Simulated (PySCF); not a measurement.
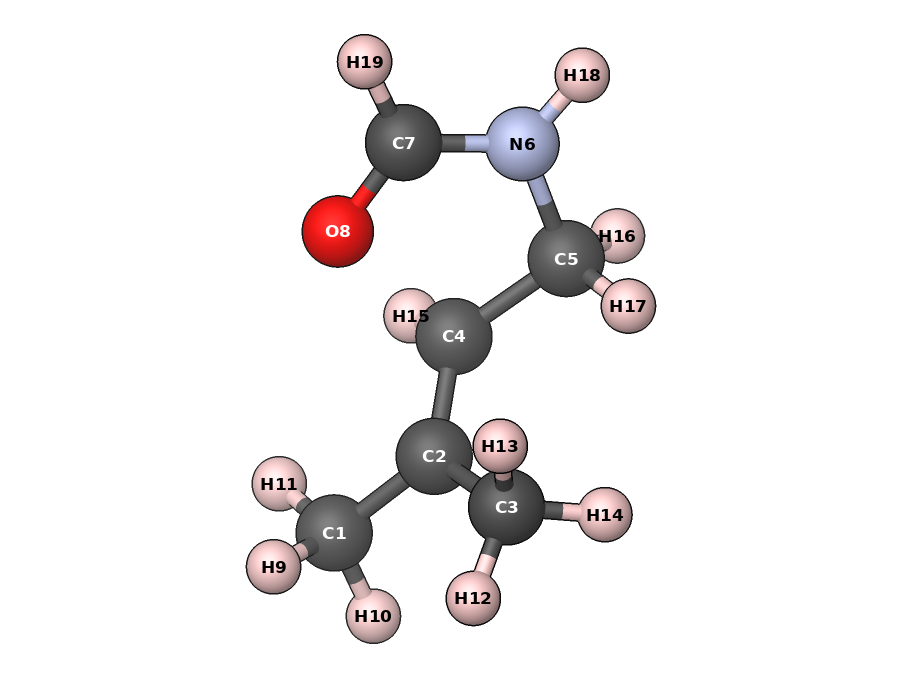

State: charge +1, doublet. The computed structure is the end point of a GFN2-xTB optimisation. No frequency run is at hand to confirm it as a minimum. Properties computed with UKS B3LYP, pcH-1 on C H N O, non-relativistic (PySCF 2.14.0).

Give the isotropic hyperfine couplings (Fermi-contact term alone) of C1, C2, C3, C4, C5, N6, C7, O8, H9, H10, H11, H12, H13, H14, H15, H16, H17, H18, H19.

```csv
atom,isotope,a_iso (MHz)
C1,13C,−20.5
C2,13C,42.9
C3,13C,−18.2
C4,13C,44.3
C5,13C,−3.3
N6,14N,−3.1
C7,13C,−15.9
O8,17O,−96.6
H9,1H,74.0
H10,1H,103.7
H11,1H,2.3
H12,1H,0.2
H13,1H,76.8
H14,1H,75.6
H15,1H,0.4
H16,1H,9.7
H17,1H,0.1
H18,1H,−2.6
H19,1H,58.3
```

The PySCF run behind this (19 atoms in its input) took 1.8 min of wall time on one thread of Intel Xeon Platinum 8259CL, with a peak memory of 0.97 GiB. The host was shared, so the time is rough.
